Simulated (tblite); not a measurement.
**Geometry relaxation of C$_{5}$H$_{6}$BrPS$_{2}$**

The run: geometry relaxation of C$_{5}$H$_{6}$BrPS$_{2}$, SMILES CSc1sc(C)pc1Br. Method and program: GFN2-xTB geometry optimisation, gas phase (tblite 0.8.0).

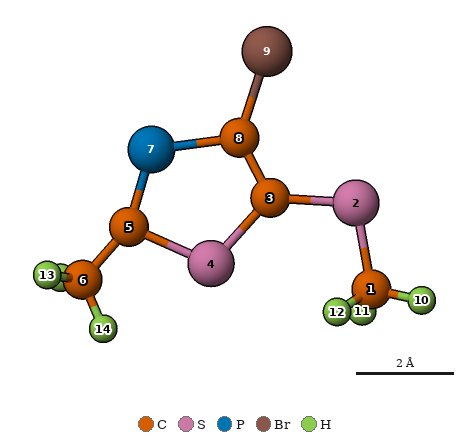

Figure 1. The structure as given in the input (ball-and-stick view, seen at a tilt; atoms are numbered from 1 in the order of the input). Bond lengths as drawn: Br–C 1.88 Å, C–C 1.41 to 1.47 Å, C–H 1.10 to 1.12 Å, C–P 1.68 to 1.86 Å and C–S 1.80 to 1.89 Å.

Key numbers

```json
{"quantity": "outcome", "value": "converged"}
{"quantity": "total energy", "value": "−729.8743 eV"}
{"quantity": "hardware", "value": "1 CPU thread, shared host"}
{"quantity": "peak memory", "value": "0.18 GiB"}
```

The input
```
{"job": {"kind": "relax", "xc": "GFN2-xTB", "basis": "xTB"}, "charge": 0, "multiplicity": 1}
C     -3.016200    -1.039100     0.034400
S     -2.700900     0.756300     0.009900
C     -0.904500     0.875900     0.004800
S      0.342500    -0.480800    -0.009800
C      2.063400     0.293200    -0.016100
C      3.039500    -0.799300    -0.028100
P      1.581800     1.897700    -0.033700
C     -0.262100     2.128700    -0.009300
Br    -0.850300     3.917600    -0.019300
H     -4.094000    -1.279300    -0.121800
H     -2.679800    -1.471500     1.011400
H     -2.408800    -1.521900    -0.753600
H      3.646600    -0.715800    -0.936700
H      2.602700    -1.822100    -0.063200
H      3.635800    -0.731800     0.909200
```

The first line tells a small driver script what to run in tblite; the rest is the geometry in Å.

Command:
```bash
OMP_NUM_THREADS=1 python <driver script> task.json out
```

Log
```
step      E/eV     max force
  0    -728.03911    4.250
  1    -728.60668    3.249
  2    -729.12612    1.909
  3    -729.29479    1.509
  4    -729.50468    0.988
  5    -729.59011    0.896
  6    -729.69093    0.842
  7    -729.74156    0.635
  8    -729.79261    0.524
  9    -729.81929    0.434
 10    -729.83129    0.340
 11    -729.83777    0.306
 12    -729.84414    0.274
 13    -729.85021    0.206
 14    -729.85476    0.179
 15    -729.85739    0.107
 16    -729.85960    0.128
 17    -729.86281    0.191
 18    -729.86650    0.200
 19    -729.86883    0.117
 20    -729.86961    0.060
 21    -729.86988    0.047
 22    -729.87012    0.054
 23    -729.87038    0.054
 24    -729.87055    0.030
 25    -729.87064    0.025
 26    -729.87069    0.024
 27    -729.87076    0.030
 28    -729.87084    0.030
 29    -729.87093    0.028
 30    -729.87102    0.031
 31    -729.87113    0.033
 32    -729.87133    0.058
 33    -729.87164    0.078
 34    -729.87204    0.076
 35    -729.87244    0.046
 36    -729.87275    0.036
 37    -729.87299    0.039
 38    -729.87329    0.060
 39    -729.87358    0.054
 40    -729.87375    0.028
 41    -729.87381    0.018
 42    -729.87385    0.021
 43    -729.87388    0.023
 44    -729.87391    0.016
 45    -729.87394    0.017
 46    -729.87398    0.017
 47    -729.87401    0.026
 48    -729.87406    0.027
 49    -729.87412    0.021
 50    -729.87419    0.027
 51    -729.87425    0.023
 52    -729.87427    0.011
 53    -729.87428    0.010
```

Trajectory as extended XYZ (Å, eV, eV/Å), 7 of the 54 frames kept, from step=0 to step=53
```
15
Properties=species:S:1:pos:R:3:forces:R:3 step=0 energy=-728.03911
C    -3.0162   -1.0391    0.0344    0.3350  -1.0320   0.3270
S    -2.7009    0.7563    0.0099    1.0030  -0.4490  -0.0150
C    -0.9045    0.8759    0.0048    1.0440   1.2350  -0.0520
S     0.3425   -0.4808   -0.0098   -1.3350  -0.0960   0.0640
C     2.0634    0.2932   -0.0161   -4.1450  -0.9400  -0.0370
C     3.0395   -0.7993   -0.0281    0.6990  -0.2650   0.2800
P     1.5818    1.8977   -0.0337    1.3870   3.0010  -0.0080
C    -0.2621    2.1287   -0.0093    0.9080  -3.2390   0.0030
Br   -0.8503    3.9176   -0.0193   -0.1870  -0.4200   0.0110
H    -4.0940   -1.2793   -0.1218    0.8950   0.5660   0.1160
H    -2.6798   -1.4715    1.0114   -0.3660   0.4920  -0.7170
H    -2.4088   -1.5219   -0.7536   -0.3930   0.3380   0.2820
H     3.6466   -0.7158   -0.9367    0.2820   0.0820   0.3910
H     2.6027   -1.8221   -0.0632   -0.1230   0.8030   0.1290
H     3.6358   -0.7318    0.9092   -0.0050  -0.0770  -0.7740
15
Properties=species:S:1:pos:R:3:forces:R:3 step=9 energy=-729.81929
C    -2.9066   -1.0358    0.0403    0.0450   0.2200  -0.0410
S    -2.5257    0.7599    0.0058   -0.1200  -0.1470  -0.0040
C    -0.7710    0.8484   -0.0002   -0.0220  -0.3040   0.0130
S     0.1848   -0.5961    0.0017   -0.1720  -0.1430   0.0010
C     1.7265    0.1817   -0.0238   -0.0340   0.2320   0.0220
C     2.9074   -0.7257   -0.0282   -0.1110   0.0910  -0.0250
P     1.7414    1.8912   -0.0299   -0.1300   0.1070  -0.0120
C    -0.0399    1.9961   -0.0132    0.1050  -0.0120   0.0050
Br   -0.8856    3.6947   -0.0159   -0.0630   0.0260  -0.0010
H    -3.9788   -1.1134   -0.1132   -0.0130   0.1510  -0.0140
H    -2.6618   -1.4657    1.0053    0.1680   0.0650   0.0330
H    -2.3974   -1.5539   -0.7654    0.1190   0.0670   0.0050
H     3.5478   -0.5510   -0.8857   -0.0020   0.0080  -0.2180
H     2.5270   -1.7362   -0.0486    0.2040  -0.3820  -0.0210
H     3.5274   -0.5861    0.8491    0.0260   0.0210   0.2570
15
Properties=species:S:1:pos:R:3:forces:R:3 step=18 energy=-729.86650
C    -2.8809   -0.9962    0.0371   -0.0180   0.0720  -0.0110
S    -2.5345    0.7854   -0.0014   -0.0650  -0.0280  -0.0040
C    -0.7883    0.8126    0.0041    0.0250  -0.0380  -0.0030
S     0.1585   -0.6344    0.0069   -0.1280  -0.1530   0.0100
C     1.6958    0.1480   -0.0201    0.0260   0.1050   0.0010
C     2.9018   -0.7310   -0.0271   -0.0400   0.0250  -0.0060
P     1.7108    1.8609   -0.0327    0.0760   0.0380   0.0010
C    -0.0588    1.9620   -0.0102    0.0370   0.0650  -0.0010
Br   -0.9323    3.6504   -0.0156   -0.0150  -0.0100  -0.0010
H    -3.9530   -1.0704   -0.1068   -0.0500  -0.0730   0.0140
H    -2.6001   -1.4141    0.9989    0.0300   0.0190   0.0140
H    -2.3592   -1.5021   -0.7697    0.0070   0.0370  -0.0240
H     3.5200   -0.5249   -0.8967    0.0780   0.0400  -0.0610
H     2.6127   -1.7755   -0.0506   -0.0480  -0.1400  -0.0080
H     3.5032   -0.5628    0.8621    0.0850   0.0410   0.0770
15
Properties=species:S:1:pos:R:3:forces:R:3 step=26 energy=-729.87069
C    -2.8850   -0.9859    0.0356    0.0100   0.0030  -0.0020
S    -2.5412    0.7941   -0.0045   -0.0070  -0.0010  -0.0030
C    -0.7905    0.8078    0.0036   -0.0030  -0.0020  -0.0010
S     0.1508   -0.6448    0.0103   -0.0110  -0.0140   0.0020
C     1.6926    0.1422   -0.0184    0.0020   0.0100   0.0020
C     2.9033   -0.7336   -0.0262    0.0020   0.0080   0.0000
P     1.7127    1.8551   -0.0323    0.0000   0.0050   0.0020
C    -0.0581    1.9571   -0.0101   -0.0050   0.0030  -0.0020
Br   -0.9428    3.6401   -0.0163    0.0080  -0.0030  -0.0030
H    -3.9574   -1.0884   -0.0981    0.0080   0.0060   0.0170
H    -2.5844   -1.3973    0.9951    0.0080  -0.0050  -0.0020
H    -2.3583   -1.4791   -0.7762   -0.0160  -0.0040  -0.0170
H     3.5245   -0.5183   -0.8950    0.0040  -0.0010  -0.0100
H     2.6207   -1.7839   -0.0518   -0.0050   0.0020   0.0030
H     3.5087   -0.5571    0.8627    0.0030  -0.0080   0.0130
15
Properties=species:S:1:pos:R:3:forces:R:3 step=35 energy=-729.87244
C    -2.8817   -0.9876    0.0300    0.0020   0.0240   0.0000
S    -2.5432    0.7938   -0.0153    0.0110  -0.0290   0.0060
C    -0.7927    0.8039   -0.0008    0.0010   0.0230  -0.0020
S     0.1515   -0.6484    0.0147   -0.0190   0.0410  -0.0090
C     1.6920    0.1440   -0.0095    0.0030   0.0020   0.0030
C     2.9022   -0.7319   -0.0193   -0.0070   0.0010   0.0000
P     1.7090    1.8565   -0.0251    0.0120  -0.0090  -0.0010
C    -0.0615    1.9537   -0.0136    0.0150   0.0210   0.0030
Br   -0.9370    3.6417   -0.0276   -0.0130  -0.0180  -0.0030
H    -3.9612   -1.0851   -0.0393    0.0310  -0.0230   0.0100
H    -2.5236   -1.4031    0.9689   -0.0130  -0.0070  -0.0430
H    -2.4036   -1.4721   -0.8179   -0.0310   0.0020   0.0310
H     3.5252   -0.5130   -0.8862   -0.0060  -0.0120  -0.0110
H     2.6103   -1.7793   -0.0511    0.0320  -0.0170  -0.0020
H     3.5100   -0.5650    0.8700   -0.0170  -0.0010   0.0180
15
Properties=species:S:1:pos:R:3:forces:R:3 step=44 energy=-729.87391
C    -2.8788   -0.9872    0.0258    0.0000   0.0020   0.0020
S    -2.5428    0.7943   -0.0202    0.0030  -0.0140   0.0080
C    -0.7922    0.8105   -0.0051    0.0000   0.0020  -0.0020
S     0.1480   -0.6430    0.0128   -0.0070   0.0000  -0.0090
C     1.6906    0.1435   -0.0043    0.0010   0.0030  -0.0060
C     2.8999   -0.7341   -0.0130    0.0010   0.0010   0.0000
P     1.7120    1.8564   -0.0193   -0.0050   0.0010  -0.0020
C    -0.0591    1.9594   -0.0157   -0.0050   0.0050  -0.0020
Br   -0.9417    3.6438   -0.0384    0.0090  -0.0110   0.0010
H    -3.9595   -1.0877    0.0141    0.0020   0.0010   0.0010
H    -2.4731   -1.4143    0.9388    0.0010   0.0000  -0.0040
H    -2.4492   -1.4679   -0.8489    0.0000   0.0100   0.0030
H     3.5242   -0.5121   -0.8782    0.0090  -0.0010   0.0010
H     2.6144   -1.7833   -0.0505   -0.0050  -0.0020   0.0020
H     3.5027   -0.5703    0.8802   -0.0030   0.0040   0.0070
15
Properties=species:S:1:pos:R:3:forces:R:3 step=53 energy=-729.87428
C    -2.8777   -0.9872    0.0271    0.0000  -0.0010  -0.0010
S    -2.5436    0.7944   -0.0074    0.0030  -0.0030   0.0010
C    -0.7931    0.8105   -0.0097    0.0020   0.0020  -0.0020
S     0.1472   -0.6430   -0.0030   -0.0020   0.0000   0.0030
C     1.6900    0.1437   -0.0139    0.0000   0.0000   0.0020
C     2.8991   -0.7342   -0.0099    0.0010   0.0000   0.0020
P     1.7113    1.8564   -0.0225   -0.0010   0.0000  -0.0100
C    -0.0597    1.9591   -0.0199   -0.0010   0.0040  -0.0040
Br   -0.9399    3.6441   -0.0393   -0.0010  -0.0010   0.0070
H    -3.9582   -1.0888    0.0344   -0.0020   0.0000   0.0000
H    -2.4545   -1.4240    0.9273    0.0000   0.0010   0.0010
H    -2.4636   -1.4571   -0.8606    0.0000   0.0000  -0.0020
H     3.5344   -0.5155   -0.8679   -0.0010   0.0020   0.0000
H     2.6130   -1.7833   -0.0466    0.0000  -0.0010  -0.0010
H     3.4910   -0.5671    0.8900    0.0010  -0.0030   0.0050
```

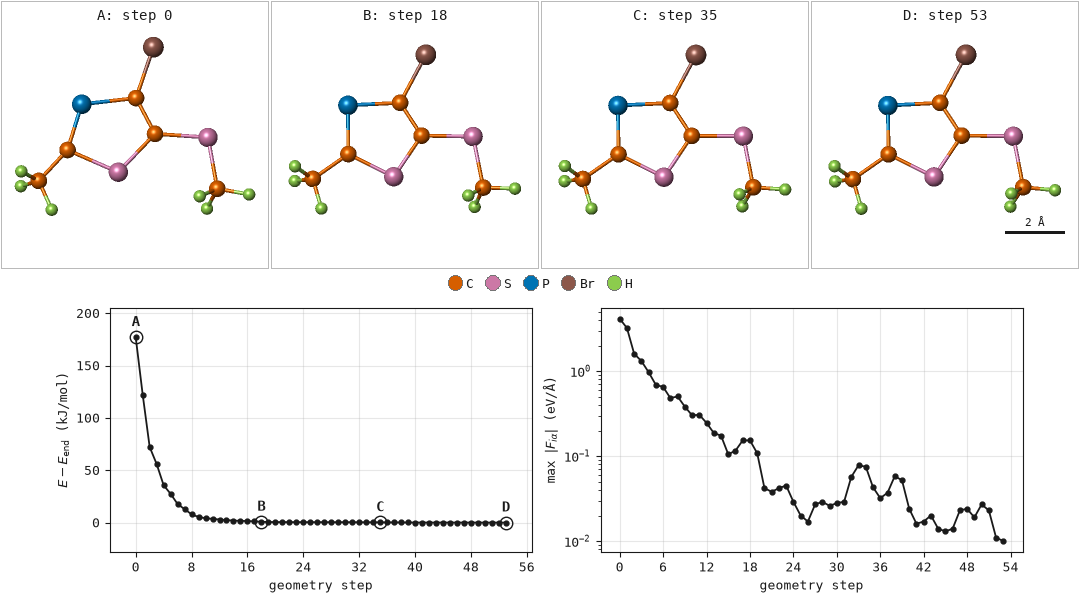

Figure 2. Frames of the relaxation (ball-and-stick view, seen at a tilt) above the curves, on which the letters mark them (steps are counted from 0).

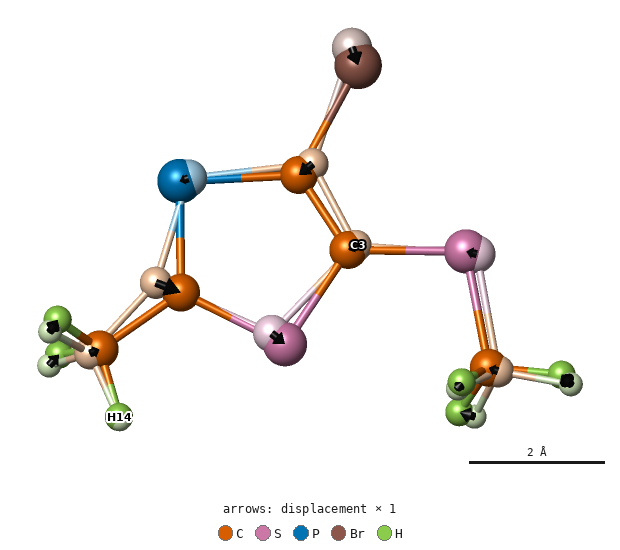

Figure 3. Start (faint) and end (solid) with the displacements as black arrows, at true length (ball-and-stick view, seen at a tilt). The two geometries are laid on each other by the best rigid fit. C5 moves most after the best rigid fit: 0.40 Å. By element the largest moves are C 0.40 Å, Br 0.29 Å, H 0.28 Å, S 0.25 Å, P 0.14 Å. Among the contacts that change: S4–C5 1.887 → 1.732 Å, C3–S4 1.843 → 1.731 Å, P7–C8 1.858 → 1.774 Å, S2–C3 1.800 → 1.751 Å. Among the angles that change: C6–C5–P7 154.9° → 125.3°, C5–P7–C8 113.8° → 92.6°, S4–C5–P7 97.5° → 117.7°. The energy falls by 177.1 kJ/mol in 53 geometry steps. Largest force component: 4.1 eV/Å at the start, 0.01 eV/Å at the end. (Atoms are counted from 1 in the order of the input.)
